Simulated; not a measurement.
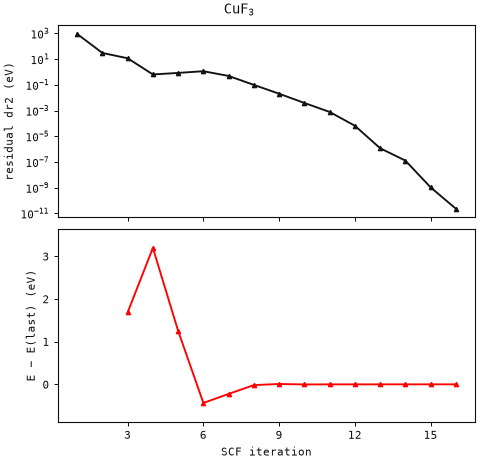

The plot shows the SCF iterations of a calculation: density residual dr2, Harris–Foulkes energy less its last value. dr2 is the charge part; the magnetisation has a residual of its own. The first two energies lie far off the scale and aren't drawn.

CuF3 (4 atoms in the cell, total charge −6), run with an electronic-structure code.

```
crystal:
  lattice:
    - [3.4119710401, 0.0, 0.0]
    - [0.0, 3.4119710401, 0.0]
    - [0.0, 0.0, 3.4119710401]
  atoms:
    - { symbol: Cu, position: [0.0, 0.0, 0.0], spin: 0.75 }
    - { symbol: F, position: [0.0, 0.5, 0.5], spin: 0.5 }
    - { symbol: F, position: [0.5, 0.0, 0.5], spin: 0.5 }
    - { symbol: F, position: [0.5, 0.5, 0.0], spin: 0.5 }
basis:
  ecutwfc: 420
kpoints:
  mp_grid: { grid: [14, 14, 14] }
hamiltonian:
  xc: pbe
scf:
  occupations: { method: gaussian, width: 0.1 }
  max_iter: 80
output:
  forces: true
  eigenvalues: true
  stress: true
magnetization:
  spin_polarized: true
total_charge: -6
```

Command:
```bash
dft run input.yaml --threads 1 --pin off --max-ram 2048MiB --backend cpu --events-out ev --progress --plain --runs-dir out
```

Q: Did the calculation converge?

A: Converged, in 16 iterations. The residual falls almost steadily, with no more than small rises or pauses.

Q: What is the residual at the start and at the end?

A: It starts near 900 and ends near 2 × 10⁻¹¹ eV.

Q: Is anything amiss with this input?

A: The input holds a fault (a charge that the system can't hold). The SCF closed all the same, which doesn't make the results meaningful for the real system.

Run time: the run behind this (4 atoms in its input) took 20 s of wall time on one thread of AMD EPYC 7R43 (Zen 3), with a peak memory of 0.49 GiB. The host was shared, and the program was a development build.
